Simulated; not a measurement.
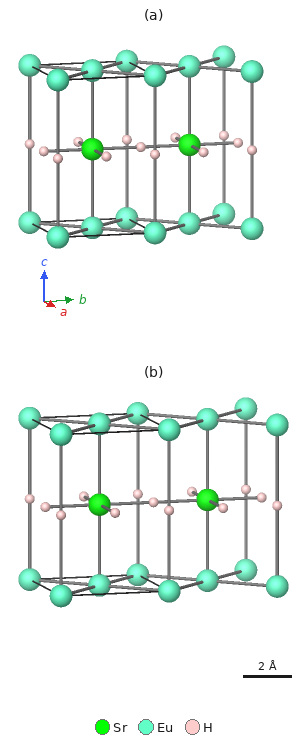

The structure of solid SrEu₂H₃ (a generated structure, set up in P4/mmm) (coarse preliminary run) before (top) and after (bottom) a relaxation, at one scale.

The picture is a ball-and-stick view of the cell of the calculation, repeated 1 × 2 × 1 with one cell outlined, seen slightly off an axis.

The calculation used DFT PBE, scalar-relativistic, plane waves, PAW.

Input file:
```yaml
crystal:
  lattice:
    - [4.23282783, 0.0, 0.0]
    - [0.0, 4.23282783, 0.0]
    - [0.0, 0.0, 6.65884871]
  atoms:
    - { symbol: Sr, position: [0.5, 0.5, 0.5] }
    - { symbol: Eu, position: [0.0, 0.0, 0.0], spin: 7.0 }
    - { symbol: Eu, position: [0.5, 0.5, 0.0], spin: 7.0 }
    - { symbol: H, position: [0.0, 0.5, 0.5] }
    - { symbol: H, position: [0.5, 0.0, 0.5] }
    - { symbol: H, position: [0.0, 0.0, 0.5] }
basis:
  ecutwfc: 420
kpoints:
  mp_grid: { grid: [4, 4, 4] }
hamiltonian:
  xc: pbe
scf:
  occupations: { method: gaussian, width: 0.1 }
  lower_state_search: "off"
output:
  forces: true
  stress: true
  eigenvalues: true
  populations: true
magnetization:
  spin_polarized: true
relax:
  adjacent_minimum: "off"
  f_tol: 0.04
  max_steps: 70
  cell: { stress_tol: 0.4 }
```

Launched with:
```bash
dft run input.yaml --threads 1 --pin off --max-ram 2048MiB --backend cpu --events-out ev --progress --plain --runs-dir out
```

**Summarise the run.**

After 4 accepted moves (5 points after the start) the energy has fallen by 120 meV per atom. All forces vanish by symmetry, so only the cell relaxes. Pressure: 7.06 GPa at the start and 0.09 GPa at the end. At 1 point the geometry stayed and the basis and grid were re-selected for the new cell (energy shift of 3.9 meV per atom at most each time). The atoms keep their places relative to the cell (all moves are under 0.005 Å). The volume changes by +27.3 %, with a = b 4.233 → 4.713 Å (+11.3 %), c 6.659 → 6.837 Å (+2.7 %). Among the contacts that change: Eu2–Eu3 2.993 → 3.332 Å, Sr1–H4 2.116 → 2.356 Å, Sr1–Eu3 3.329 → 3.419 Å, Eu2–H6 3.329 → 3.419 Å. The space group stays P4/mmm (No. 123). Cost: 100 s on 1 thread of Arm Neoverse V1, with other jobs on the host, peak memory 0.5 GiB.

Limits of the set-up: the k-point mesh is coarse for a cell with partly filled bands; 4f states are treated without a Hubbard U.
